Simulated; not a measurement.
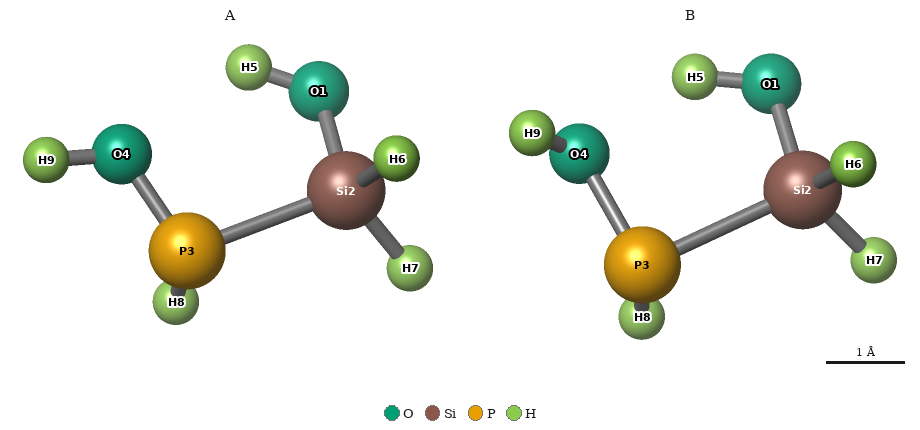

Two geometries of SiPH5O2 (coarse preliminary run), drawn at one scale. One is the start of a relaxation, the other its converged end. A ball-and-stick model, seen face on.

Computed with RKS PBE-D4/def2-SVP. Set-up: force threshold 0.03 eV/Å; at most 200 steps.

Which of the two is the end point?

Answer. Structure B is the relaxed one. The start comes from a force field. The largest move after the best rigid fit is that of H9, 0.50 Å. Largest moves by element: H 0.50 Å, O 0.29 Å, P 0.19 Å, Si 0.05 Å. Near-neighbour distances that change, for instance: P3–O4 1.525 → 1.735 Å, Si2–P3 2.229 → 2.320 Å, O1–Si2 1.616 → 1.677 Å, O4–H9 1.019 → 0.976 Å. Bond angles that change, for instance: Si2–P3–O4 101.6° → 91.3°, Si2–O1–H5 115.7° → 107.0°, P3–O4–H9 115.6° → 107.3°. Among other motions, groups turn about P3–O4 by about 45°. After 11 accepted moves (14 points after the start) the energy has fallen by 92.4 kJ/mol. The largest force component goes from 7.4 to 0.0068 eV/Å. The line search rejected the trial steps at points 5, 8, 13 of the run, counted from 0.

Run time: the run behind this (9 atoms in its input) took 25 s on 2 threads of Arm Neoverse V1. Command: `dft run in.yaml --threads 2 --pin off --events-out ev --progress --plain --max-ram 4352MiB`. The host was shared, and the program was a development build.
